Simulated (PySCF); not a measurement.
```xyz
16

C     0.1340    1.3019   -0.8050
C    -0.0570    0.0395    0.0348
C    -0.4380   -1.1516   -0.8546
C     1.2162   -0.2817    0.8293
C    -1.1765    0.2731    1.0117
O    -1.8578    1.2214    1.1777
F    -1.3864   -0.8275    1.7998
H     0.3892    2.1471   -0.1707
H     0.9333    1.1510   -1.5255
H    -0.7801    1.5445   -1.3410
H     0.3678   -1.3509   -1.5566
H    -1.3432   -0.9358   -1.4181
H    -0.6063   -2.0429   -0.2548
H     1.4771    0.5468    1.4843
H     1.0786   -1.1743    1.4348
H     2.0417   -0.4518    0.1424
```

Geometry: GFN2-xTB.

All numbers below come from PySCF, PBE0/pcSseg-1, SCF density, gas phase, non-relativistic.

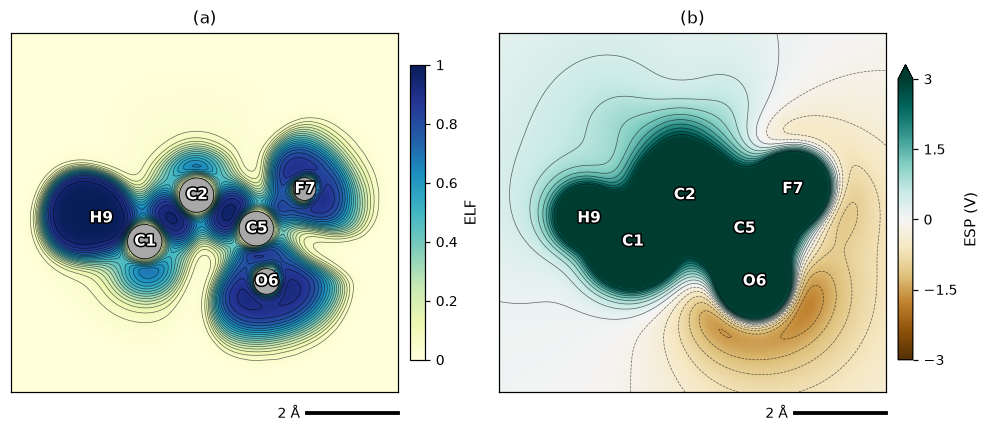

C5H9FO. (a) ELF; (b) molecular electrostatic potential on the plane of atoms C2, C1 and H9. Grey discs cover the atomic cores in the ELF map.

Interpret the plot.

- The section cuts through C, O, F and H sites.
- C–O (1.18 Å): the ELF peaks at about 0.85 between the atoms (a short, multiple covalent bond).
- C–F (1.37 Å): the ELF peaks at about 0.80 between the atoms (a shared but strongly polarised pair).
- C–C (1.50 Å): the ELF peaks at about 0.95 between the atoms, as expected for a covalent bond.
- C–H (1.09 Å): the ELF climbs to about 1 towards the hydrogen, as it does in any bond to H: an ordinary covalent bond to hydrogen.
- The ELF also peaks beside O6 and F7, away from the bonds: lone-pair regions.
- Outside the dense part of the molecule the potential is most negative (−1.8 V) near O6.

Timing: the PBE0/pcSseg-1 NMR shielding run behind this (16 atoms in its input) took 23 s of wall time on one thread (processor not recorded).
